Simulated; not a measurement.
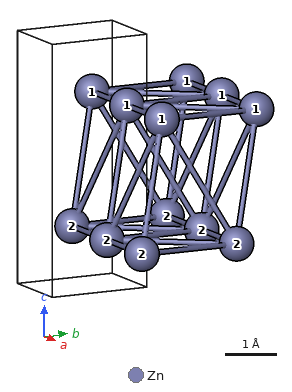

Crystalline Zn (built on the hcp type), before the relaxation. Style: ball-and-stick. Shown: the cell of the calculation, repeated 3 × 2 × 1 with one cell outlined, slightly off an axis.

Case: volume 15.036 Å^3/atom.

Theory: DFT PBE, spin-orbit coupling, plane waves, PAW.

The input:
```yaml
crystal:
  lattice:
    - [2.6340862058, 0.0, 0.0]
    - [-1.3170431029, 2.28118557, 0.0]
    - [0.0, 0.0, 5.0047554864]
  atoms:
    - { symbol: Zn, position: [0.3333333333, 0.6666666667, 0.75] }
    - { symbol: Zn, position: [0.6666666667, 0.3333333333, 0.25] }
basis:
  ecutwfc: 420
  ecutrho_ratio: 4
kpoints:
  mp_grid: { grid: [18, 18, 10] }
hamiltonian:
  xc: pbe
scf:
  occupations: { method: gaussian, width: 0.05 }
output:
  forces: true
  stress: true
  eigenvalues: true
  populations: true
magnetization:
  noncollinear: true
  spin_orbit: true
relax:
  f_tol: 0.01
  max_steps: 40
  cell: { stress_tol: 0.1, fix: [volume] }
```

> What does the optimiser find from here?

The atoms keep their places relative to the cell (all moves are under 0.005 Å). The drawn cell changes at constant volume: a = b 2.634 → 2.625 Å (−0.3 %), c 5.005 → 5.039 Å (+0.7 %). Near-neighbour distances that change, for instance: Zn1–Zn2 2.928 → 2.940 Å, Zn1–Zn1 2.634 → 2.625 Å. The space group stays P6_3/mmc (No. 194). After 2 accepted moves (3 points after the start) the energy has fallen by 0.2 meV per atom. All forces vanish by symmetry, so only the cell relaxes. The pressure goes from 0.90 to 1.20 GPa. The SCF was repeated once at an unchanged geometry on a basis and grid sized afresh for the cell, which shifted the energy by less than 0.05 meV per atom at most.

History of the run:

```csv
step,"E − E(0), meV/atom","pressure, GPa",note
0,0.00,0.90,
1,-0.10,0.99,
2,-0.21,1.20,
3,-0.21,1.20,"same geometry, new basis"
```

The structure at the end:

```xyz
2
Lattice="2.6250 0.0000 0.0000 -1.3125 2.2733 0.0000 0.0000 0.0000 5.0394" Properties=species:S:1:pos:R:3 pbc="T T T"
Zn    0.0000    1.5156    3.7795
Zn    1.3125    0.7578    1.2598
```

Run time: a run of the PBE fixed-volume relaxation with spin-orbit coupling behind this (2 atoms in its input) took 22 s (wall time) on 4 threads (processor not recorded). The program was a development build.
